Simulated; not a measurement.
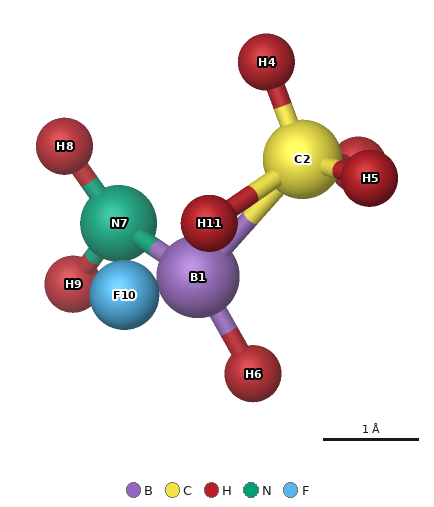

*The structure as given in the input (ball-and-stick view, seen at a tilt; atoms are numbered from 1 in the order of the input).*

# Run report: CH$_{7}$BFN, molecular dynamics (part 1 of 4)

CH$_{7}$BFN, computed with RKS B3LYP/6-31G*.

It belongs to a series of runs on one base structure; here: dynamics from the highest image of the converged band. Figures and captions count atoms from 1; the log counts them from 0 in places.

Input:
```yaml
crystal:
  periodic: [false, false, false]
  atoms:
    - { symbol: B, position_ang: [-0.151215, -0.134319, 0.065802] }
    - { symbol: C, position_ang: [-0.066575, 0.018776, 1.843521] }
    - { symbol: H, position_ang: [-0.339675, 1.071615, 1.735749] }
    - { symbol: H, position_ang: [-0.856608, -0.465409, 2.427958] }
    - { symbol: H, position_ang: [0.872861, 0.01317, 2.410047] }
    - { symbol: H, position_ang: [0.655323, 0.567506, -0.456929] }
    - { symbol: "N", position_ang: [-1.503874, -0.147513, -0.384771] }
    - { symbol: H, position_ang: [-2.160329, -0.819988, -0.007553] }
    - { symbol: H, position_ang: [-1.672895, 0.017048, -1.368336] }
    - { symbol: F, position_ang: [0.582519, -1.692875, 0.134594] }
    - { symbol: H, position_ang: [0.369568, -1.045411, 1.100017] }
basis:
  gaussian: { orbitals: "6-31G*" }
hamiltonian:
  xc: b3lyp
md:
  timestep: 0.5
  n_steps: 200
  ensemble: nve
  temperature: 300.0
  initial_velocities: maxwell_boltzmann
  seed: 9988
```

Hardware: 1 thread of Arm Neoverse V2, 24 GiB of memory available, shared host.

Launched with:
```bash
dft run input.yaml --threads 1 --pin off --max-ram 2048MiB --backend cpu --events-out ev --progress --plain --runs-dir out
```

Output:
```
Engine: dft, aarch64-unknown-linux-gnu
Functional definition: B3LYP
  parameter a0 = 0.2
  parameter ax = 0.72
  parameter ac = 0.81
  exchange = (1 - a0 - ax)*slater_x + ax*b88_x + a0*exact_x
  correlation = (1 - ac)*vwn_rpa_c + ac*lyp_c
864 factors; integrals over basis functions are off by at most 4.5e-4 eV
mean field evaluation 1: about -6026.4178 eV, gradient 6.3e1 eV
mean field evaluation 2: about -6021.4917 eV, gradient 7.7e1 eV
mean field evaluation 4: about -6034.0833 eV, gradient 3.0e0 eV
mean field evaluation 8: about -6034.1090 eV, gradient 3.7e-2 eV
mean field -6034.10905028 eV, -221.7494175317 hartree, gradient 6.8e-5 eV, S^2 0.000000; 0 other end points of the search recorded, 0 dependent functions left out
the calculation of the forces begins
reference -6034.10923277 eV, -221.7494242380 hartree; 17, 17 occupied and 57, 57 virtual orbitals, 864 factors
md step     0: t =     0.00 fs  T =   300.0 K  F+E_penalty+E_count = -6034.10905028 eV  E_kin = 0.349002 eV  conserved = -6033.76004828 eV  (24 SCF iters)
these checks for a lower state are left out or cut short: starts, cluster_reference, orbital_swaps, neighbouring_geometries, increment
864 factors; integrals over basis functions are off by at most 4.3e-4 eV
mean field evaluation 16: about -6034.0908 eV, gradient 3.0e-3 eV
mean field -6034.10213321 eV, -221.7491633343 hartree, gradient 4.9e-5 eV, S^2 0.000000; 0 other end points of the search recorded, 0 dependent functions left out
the calculation of the forces begins
reference -6034.10231558 eV, -221.7491700362 hartree; 17, 17 occupied and 57, 57 virtual orbitals, 864 factors
md step     1: t =     0.50 fs  T =   294.1 K  F+E_penalty+E_count = -6034.10213321 eV  E_kin = 0.342170 eV  conserved = -6033.75996371 eV  (27 SCF iters)
[... from here on the SCF iterations and repeated set-up lines of each step are left out, up to the last step ...]
md step     2: t =     1.00 fs  T =   277.6 K  F+E_penalty+E_count = -6034.08263323 eV  E_kin = 0.322917 eV  conserved = -6033.75971579 eV  (26 SCF iters)
md step     3: t =     1.50 fs  T =   253.7 K  F+E_penalty+E_count = -6034.05447086 eV  E_kin = 0.295097 eV  conserved = -6033.75937339 eV  (27 SCF iters)
md step     4: t =     2.00 fs  T =   226.9 K  F+E_penalty+E_count = -6034.02303840 eV  E_kin = 0.264005 eV  conserved = -6033.75903294 eV  (26 SCF iters)
md step     5: t =     2.50 fs  T =   201.9 K  F+E_penalty+E_count = -6033.99369275 eV  E_kin = 0.234906 eV  conserved = -6033.75878657 eV  (26 SCF iters)
md step     6: t =     3.00 fs  T =   181.9 K  F+E_penalty+E_count = -6033.97032292 eV  E_kin = 0.211633 eV  conserved = -6033.75869000 eV  (26 SCF iters)
md step     7: t =     3.50 fs  T =   168.3 K  F+E_penalty+E_count = -6033.95448424 eV  E_kin = 0.195739 eV  conserved = -6033.75874508 eV  (26 SCF iters)
md step     8: t =     4.00 fs  T =   160.3 K  F+E_penalty+E_count = -6033.94536261 eV  E_kin = 0.186457 eV  conserved = -6033.75890515 eV  (26 SCF iters)
md step     9: t =     4.50 fs  T =   155.9 K  F+E_penalty+E_count = -6033.94048888 eV  E_kin = 0.181390 eV  conserved = -6033.75909842 eV  (26 SCF iters)
md step    10: t =     5.00 fs  T =   152.7 K  F+E_penalty+E_count = -6033.93685259 eV  E_kin = 0.177597 eV  conserved = -6033.75925546 eV  (26 SCF iters)
md step    11: t =     5.50 fs  T =   148.4 K  F+E_penalty+E_count = -6033.93199027 eV  E_kin = 0.172661 eV  conserved = -6033.75932945 eV  (26 SCF iters)
md step    12: t =     6.00 fs  T =   142.2 K  F+E_penalty+E_count = -6033.92472412 eV  E_kin = 0.165418 eV  conserved = -6033.75930616 eV  (27 SCF iters)
md step    13: t =     6.50 fs  T =   134.3 K  F+E_penalty+E_count = -6033.91538974 eV  E_kin = 0.156185 eV  conserved = -6033.75920434 eV  (27 SCF iters)
md step    14: t =     7.00 fs  T =   125.9 K  F+E_penalty+E_count = -6033.90554061 eV  E_kin = 0.146471 eV  conserved = -6033.75906911 eV  (27 SCF iters)
md step    15: t =     7.50 fs  T =   118.9 K  F+E_penalty+E_count = -6033.89724223 eV  E_kin = 0.138286 eV  conserved = -6033.75895669 eV  (26 SCF iters)
md step    16: t =     8.00 fs  T =   114.6 K  F+E_penalty+E_count = -6033.89220256 eV  E_kin = 0.133291 eV  conserved = -6033.75891193 eV  (26 SCF iters)
md step    17: t =     8.50 fs  T =   113.6 K  F+E_penalty+E_count = -6033.89108501 eV  E_kin = 0.132137 eV  conserved = -6033.75894772 eV  (27 SCF iters)
md step    18: t =     9.00 fs  T =   115.4 K  F+E_penalty+E_count = -6033.89331077 eV  E_kin = 0.134271 eV  conserved = -6033.75903996 eV  (25 SCF iters)
md step    19: t =     9.50 fs  T =   118.9 K  F+E_penalty+E_count = -6033.89742272 eV  E_kin = 0.138279 eV  conserved = -6033.75914335 eV  (26 SCF iters)
md step    20: t =    10.00 fs  T =   122.5 K  F+E_penalty+E_count = -6033.90177225 eV  E_kin = 0.142554 eV  conserved = -6033.75921850 eV  (27 SCF iters)
md step    21: t =    10.50 fs  T =   125.4 K  F+E_penalty+E_count = -6033.90512603 eV  E_kin = 0.145875 eV  conserved = -6033.75925094 eV  (27 SCF iters)
md step    22: t =    11.00 fs  T =   126.9 K  F+E_penalty+E_count = -6033.90690319 eV  E_kin = 0.147652 eV  conserved = -6033.75925152 eV  (26 SCF iters)
md step    23: t =    11.50 fs  T =   127.1 K  F+E_penalty+E_count = -6033.90704098 eV  E_kin = 0.147803 eV  conserved = -6033.75923845 eV  (26 SCF iters)
md step    24: t =    12.00 fs  T =   125.9 K  F+E_penalty+E_count = -6033.90573629 eV  E_kin = 0.146517 eV  conserved = -6033.75921949 eV  (26 SCF iters)
md step    25: t =    12.50 fs  T =   123.9 K  F+E_penalty+E_count = -6033.90333063 eV  E_kin = 0.144145 eV  conserved = -6033.75918549 eV  (24 SCF iters)
md step    26: t =    13.00 fs  T =   121.5 K  F+E_penalty+E_count = -6033.90043112 eV  E_kin = 0.141311 eV  conserved = -6033.75912055 eV  (23 SCF iters)
md step    27: t =    13.50 fs  T =   119.6 K  F+E_penalty+E_count = -6033.89812400 eV  E_kin = 0.139104 eV  conserved = -6033.75901985 eV  (23 SCF iters)
md step    28: t =    14.00 fs  T =   119.6 K  F+E_penalty+E_count = -6033.89802233 eV  E_kin = 0.139120 eV  conserved = -6033.75890207 eV  (26 SCF iters)
md step    29: t =    14.50 fs  T =   123.1 K  F+E_penalty+E_count = -6033.90196542 eV  E_kin = 0.143158 eV  conserved = -6033.75880767 eV  (26 SCF iters)
md step    30: t =    15.00 fs  T =   131.2 K  F+E_penalty+E_count = -6033.91140425 eV  E_kin = 0.152623 eV  conserved = -6033.75878095 eV  (27 SCF iters)
md step    31: t =    15.50 fs  T =   144.3 K  F+E_penalty+E_count = -6033.92674115 eV  E_kin = 0.167895 eV  conserved = -6033.75884569 eV  (27 SCF iters)
md step    32: t =    16.00 fs  T =   161.6 K  F+E_penalty+E_count = -6033.94698678 eV  E_kin = 0.187998 eV  conserved = -6033.75898922 eV  (27 SCF iters)
md step    33: t =    16.50 fs  T =   181.2 K  F+E_penalty+E_count = -6033.96996897 eV  E_kin = 0.210803 eV  conserved = -6033.75916594 eV  (26 SCF iters)
md step    34: t =    17.00 fs  T =   200.9 K  F+E_penalty+E_count = -6033.99303414 eV  E_kin = 0.233713 eV  conserved = -6033.75932154 eV  (27 SCF iters)
md step    35: t =    17.50 fs  T =   218.7 K  F+E_penalty+E_count = -6034.01389168 eV  E_kin = 0.254471 eV  conserved = -6033.75942107 eV  (26 SCF iters)
md step    36: t =    18.00 fs  T =   233.6 K  F+E_penalty+E_count = -6034.03117652 eV  E_kin = 0.271710 eV  conserved = -6033.75946613 eV  (25 SCF iters)
md step    37: t =    18.50 fs  T =   245.0 K  F+E_penalty+E_count = -6034.04448195 eV  E_kin = 0.284995 eV  conserved = -6033.75948671 eV  (25 SCF iters)
md step    38: t =    19.00 fs  T =   253.1 K  F+E_penalty+E_count = -6034.05397006 eV  E_kin = 0.294458 eV  conserved = -6033.75951256 eV  (25 SCF iters)
md step    39: t =    19.50 fs  T =   258.3 K  F+E_penalty+E_count = -6034.05998038 eV  E_kin = 0.300444 eV  conserved = -6033.75953644 eV  (26 SCF iters)
md step    40: t =    20.00 fs  T =   261.0 K  F+E_penalty+E_count = -6034.06315161 eV  E_kin = 0.303657 eV  conserved = -6033.75949485 eV  (26 SCF iters)
md step    41: t =    20.50 fs  T =   263.0 K  F+E_penalty+E_count = -6034.06529400 eV  E_kin = 0.305998 eV  conserved = -6033.75929566 eV  (25 SCF iters)
md step    42: t =    21.00 fs  T =   267.9 K  F+E_penalty+E_count = -6034.07055088 eV  E_kin = 0.311640 eV  conserved = -6033.75891050 eV  (24 SCF iters)
md step    43: t =    21.50 fs  T =   281.1 K  F+E_penalty+E_count = -6034.08551333 eV  E_kin = 0.327031 eV  conserved = -6033.75848234 eV  (24 SCF iters)
md step    44: t =    22.00 fs  T =   308.2 K  F+E_penalty+E_count = -6034.11686923 eV  E_kin = 0.358557 eV  conserved = -6033.75831220 eV  (25 SCF iters)
md step    45: t =    22.50 fs  T =   351.0 K  F+E_penalty+E_count = -6034.16701673 eV  E_kin = 0.408386 eV  conserved = -6033.75863116 eV  (24 SCF iters)
md step    46: t =    23.00 fs  T =   405.4 K  F+E_penalty+E_count = -6034.23091792 eV  E_kin = 0.471566 eV  conserved = -6033.75935190 eV  (25 SCF iters)
md step    47: t =    23.50 fs  T =   462.0 K  F+E_penalty+E_count = -6034.29753758 eV  E_kin = 0.537428 eV  conserved = -6033.76011006 eV  (24 SCF iters)
md step    48: t =    24.00 fs  T =   511.2 K  F+E_penalty+E_count = -6034.35522001 eV  E_kin = 0.594662 eV  conserved = -6033.76055822 eV  (24 SCF iters)
md step    49: t =    24.50 fs  T =   547.0 K  F+E_penalty+E_count = -6034.39690172 eV  E_kin = 0.636323 eV  conserved = -6033.76057826 eV  (24 SCF iters)
md step    50: t =    25.00 fs  T =   568.9 K  F+E_penalty+E_count = -6034.42205679 eV  E_kin = 0.661796 eV  conserved = -6033.76026039 eV  (25 SCF iters)
md step    51: t =    25.50 fs  T =   580.9 K  F+E_penalty+E_count = -6034.43550139 eV  E_kin = 0.675730 eV  conserved = -6033.75977161 eV  (25 SCF iters)
md step    52: t =    26.00 fs  T =   589.4 K  F+E_penalty+E_count = -6034.44488675 eV  E_kin = 0.685626 eV  conserved = -6033.75926118 eV  (26 SCF iters)
md step    53: t =    26.50 fs  T =   601.3 K  F+E_penalty+E_count = -6034.45833113 eV  E_kin = 0.699495 eV  conserved = -6033.75883634 eV  (25 SCF iters)
md step    54: t =    27.00 fs  T =   622.4 K  F+E_penalty+E_count = -6034.48263779 eV  E_kin = 0.724058 eV  conserved = -6033.75857985 eV  (25 SCF iters)
md step    55: t =    27.50 fs  T =   656.2 K  F+E_penalty+E_count = -6034.52191175 eV  E_kin = 0.763340 eV  conserved = -6033.75857139 eV  (26 SCF iters)
md step    56: t =    28.00 fs  T =   702.6 K  F+E_penalty+E_count = -6034.57629172 eV  E_kin = 0.817402 eV  conserved = -6033.75889013 eV  (25 SCF iters)
md step    57: t =    28.50 fs  T =   757.5 K  F+E_penalty+E_count = -6034.64080563 eV  E_kin = 0.881229 eV  conserved = -6033.75957625 eV  (25 SCF iters)
md step    58: t =    29.00 fs  T =   811.8 K  F+E_penalty+E_count = -6034.70497863 eV  E_kin = 0.944443 eV  conserved = -6033.76053559 eV  (24 SCF iters)
md step    59: t =    29.50 fs  T =   853.8 K  F+E_penalty+E_count = -6034.75462706 eV  E_kin = 0.993213 eV  conserved = -6033.76141402 eV  (26 SCF iters)
md step    60: t =    30.00 fs  T =   873.3 K  F+E_penalty+E_count = -6034.77752026 eV  E_kin = 1.015924 eV  conserved = -6033.76159602 eV  (25 SCF iters)
md step    61: t =    30.50 fs  T =   869.7 K  F+E_penalty+E_count = -6034.77238753 eV  E_kin = 1.011764 eV  conserved = -6033.76062380 eV  (25 SCF iters)
md step    62: t =    31.00 fs  T =   855.9 K  F+E_penalty+E_count = -6034.75471615 eV  E_kin = 0.995738 eV  conserved = -6033.75897865 eV  (25 SCF iters)
md step    63: t =    31.50 fs  T =   851.6 K  F+E_penalty+E_count = -6034.74880870 eV  E_kin = 0.990678 eV  conserved = -6033.75813076 eV  (25 SCF iters)
md step    64: t =    32.00 fs  T =   866.4 K  F+E_penalty+E_count = -6034.76690084 eV  E_kin = 1.007911 eV  conserved = -6033.75898976 eV  (25 SCF iters)
md step    65: t =    32.50 fs  T =   890.6 K  F+E_penalty+E_count = -6034.79680171 eV  E_kin = 1.036122 eV  conserved = -6033.76067962 eV  (25 SCF iters)
md step    66: t =    33.00 fs  T =   904.5 K  F+E_penalty+E_count = -6034.81397891 eV  E_kin = 1.052292 eV  conserved = -6033.76168692 eV  (25 SCF iters)
md step    67: t =    33.50 fs  T =   895.4 K  F+E_penalty+E_count = -6034.80309889 eV  E_kin = 1.041633 eV  conserved = -6033.76146575 eV  (25 SCF iters)
md step    68: t =    34.00 fs  T =   865.1 K  F+E_penalty+E_count = -6034.76686381 eV  E_kin = 1.006406 eV  conserved = -6033.76045756 eV  (25 SCF iters)
md step    69: t =    34.50 fs  T =   826.1 K  F+E_penalty+E_count = -6034.72035691 eV  E_kin = 0.961038 eV  conserved = -6033.75931875 eV  (25 SCF iters)
md step    70: t =    35.00 fs  T =   793.2 K  F+E_penalty+E_count = -6034.68128964 eV  E_kin = 0.922815 eV  conserved = -6033.75847475 eV  (24 SCF iters)
md step    71: t =    35.50 fs  T =   778.0 K  F+E_penalty+E_count = -6034.66312306 eV  E_kin = 0.905028 eV  conserved = -6033.75809499 eV  (24 SCF iters)
md step    72: t =    36.00 fs  T =   785.5 K  F+E_penalty+E_count = -6034.67202957 eV  E_kin = 0.913828 eV  conserved = -6033.75820190 eV  (24 SCF iters)
md step    73: t =    36.50 fs  T =   814.5 K  F+E_penalty+E_count = -6034.70628778 eV  E_kin = 0.947528 eV  conserved = -6033.75875942 eV  (24 SCF iters)
md step    74: t =    37.00 fs  T =   857.2 K  F+E_penalty+E_count = -6034.75684899 eV  E_kin = 0.997161 eV  conserved = -6033.75968848 eV  (24 SCF iters)
md step    75: t =    37.50 fs  T =   900.9 K  F+E_penalty+E_count = -6034.80881662 eV  E_kin = 1.048005 eV  conserved = -6033.76081134 eV  (24 SCF iters)
md step    76: t =    38.00 fs  T =   930.8 K  F+E_penalty+E_count = -6034.84464096 eV  E_kin = 1.082893 eV  conserved = -6033.76174837 eV  (24 SCF iters)
md step    77: t =    38.50 fs  T =   935.7 K  F+E_penalty+E_count = -6034.85038831 eV  E_kin = 1.088499 eV  conserved = -6033.76188919 eV  (24 SCF iters)
md step    78: t =    39.00 fs  T =   914.8 K  F+E_penalty+E_count = -6034.82496968 eV  E_kin = 1.064245 eV  conserved = -6033.76072429 eV  (24 SCF iters)
md step    79: t =    39.50 fs  T =   883.8 K  F+E_penalty+E_count = -6034.78683347 eV  E_kin = 1.028200 eV  conserved = -6033.75863386 eV  (24 SCF iters)
md step    80: t =    40.00 fs  T =   868.1 K  F+E_penalty+E_count = -6034.76712697 eV  E_kin = 1.009925 eV  conserved = -6033.75720167 eV  (24 SCF iters)
md step    81: t =    40.50 fs  T =   884.4 K  F+E_penalty+E_count = -6034.78661816 eV  E_kin = 1.028836 eV  conserved = -6033.75778247 eV  (25 SCF iters)
md step    82: t =    41.00 fs  T =   925.9 K  F+E_penalty+E_count = -6034.83688074 eV  E_kin = 1.077085 eV  conserved = -6033.75979579 eV  (24 SCF iters)
md step    83: t =    41.50 fs  T =   968.5 K  F+E_penalty+E_count = -6034.88823974 eV  E_kin = 1.126734 eV  conserved = -6033.76150590 eV  (24 SCF iters)
md step    84: t =    42.00 fs  T =   990.6 K  F+E_penalty+E_count = -6034.91435181 eV  E_kin = 1.152395 eV  conserved = -6033.76195650 eV  (24 SCF iters)
md step    85: t =    42.50 fs  T =   984.9 K  F+E_penalty+E_count = -6034.90707952 eV  E_kin = 1.145719 eV  conserved = -6033.76136076 eV  (24 SCF iters)
md step    86: t =    43.00 fs  T =   957.8 K  F+E_penalty+E_count = -6034.87455709 eV  E_kin = 1.114214 eV  conserved = -6033.76034294 eV  (24 SCF iters)
md step    87: t =    43.50 fs  T =   922.2 K  F+E_penalty+E_count = -6034.83218885 eV  E_kin = 1.072806 eV  conserved = -6033.75938274 eV  (24 SCF iters)
md step    88: t =    44.00 fs  T =   890.8 K  F+E_penalty+E_count = -6034.79502874 eV  E_kin = 1.036304 eV  conserved = -6033.75872513 eV  (25 SCF iters)
md step    89: t =    44.50 fs  T =   872.6 K  F+E_penalty+E_count = -6034.77354425 eV  E_kin = 1.015073 eV  conserved = -6033.75847133 eV  (25 SCF iters)
md step    90: t =    45.00 fs  T =   870.8 K  F+E_penalty+E_count = -6034.77172915 eV  E_kin = 1.013069 eV  conserved = -6033.75865997 eV  (25 SCF iters)
md step    91: t =    45.50 fs  T =   882.9 K  F+E_penalty+E_count = -6034.78642546 eV  E_kin = 1.027141 eV  conserved = -6033.75928478 eV  (25 SCF iters)
md step    92: t =    46.00 fs  T =   900.3 K  F+E_penalty+E_count = -6034.80761104 eV  E_kin = 1.047373 eV  conserved = -6033.76023852 eV  (24 SCF iters)
md step    93: t =    46.50 fs  T =   910.6 K  F+E_penalty+E_count = -6034.82048148 eV  E_kin = 1.059281 eV  conserved = -6033.76120001 eV  (24 SCF iters)
md step    94: t =    47.00 fs  T =   902.0 K  F+E_penalty+E_count = -6034.81086233 eV  E_kin = 1.049290 eV  conserved = -6033.76157278 eV  (24 SCF iters)
md step    95: t =    47.50 fs  T =   871.3 K  F+E_penalty+E_count = -6034.77435768 eV  E_kin = 1.013601 eV  conserved = -6033.76075650 eV  (24 SCF iters)
md step    96: t =    48.00 fs  T =   830.0 K  F+E_penalty+E_count = -6034.72451710 eV  E_kin = 0.965588 eV  conserved = -6033.75892958 eV  (24 SCF iters)
md step    97: t =    48.50 fs  T =   800.6 K  F+E_penalty+E_count = -6034.68887464 eV  E_kin = 0.931343 eV  conserved = -6033.75753170 eV  (24 SCF iters)
md step    98: t =    49.00 fs  T =   799.2 K  F+E_penalty+E_count = -6034.68773736 eV  E_kin = 0.929728 eV  conserved = -6033.75800945 eV  (25 SCF iters)
md step    99: t =    49.50 fs  T =   820.2 K  F+E_penalty+E_count = -6034.71410167 eV  E_kin = 0.954163 eV  conserved = -6033.75993820 eV  (24 SCF iters)
md step   100: t =    50.00 fs  T =   840.7 K  F+E_penalty+E_count = -6034.73954680 eV  E_kin = 0.977987 eV  conserved = -6033.76155999 eV  (24 SCF iters)
md step   101: t =    50.50 fs  T =   840.0 K  F+E_penalty+E_count = -6034.73907985 eV  E_kin = 0.977248 eV  conserved = -6033.76183228 eV  (25 SCF iters)
md step   102: t =    51.00 fs  T =   813.4 K  F+E_penalty+E_count = -6034.70720506 eV  E_kin = 0.946216 eV  conserved = -6033.76098908 eV  (25 SCF iters)
md step   103: t =    51.50 fs  T =   770.2 K  F+E_penalty+E_count = -6034.65575719 eV  E_kin = 0.896006 eV  conserved = -6033.75975154 eV  (25 SCF iters)
md step   104: t =    52.00 fs  T =   726.2 K  F+E_penalty+E_count = -6034.60350657 eV  E_kin = 0.844830 eV  conserved = -6033.75867706 eV  (24 SCF iters)
md step   105: t =    52.50 fs  T =   695.7 K  F+E_penalty+E_count = -6034.56732674 eV  E_kin = 0.809294 eV  conserved = -6033.75803311 eV  (25 SCF iters)
md step   106: t =    53.00 fs  T =   687.4 K  F+E_penalty+E_count = -6034.55753924 eV  E_kin = 0.799637 eV  conserved = -6033.75790237 eV  (25 SCF iters)
```

Run time: the B3LYP/6-31G* dynamics run behind this (11 atoms in its input) needed 7.3 min on one thread of Arm Neoverse V2. The machine was shared with other jobs. The program was a development build.
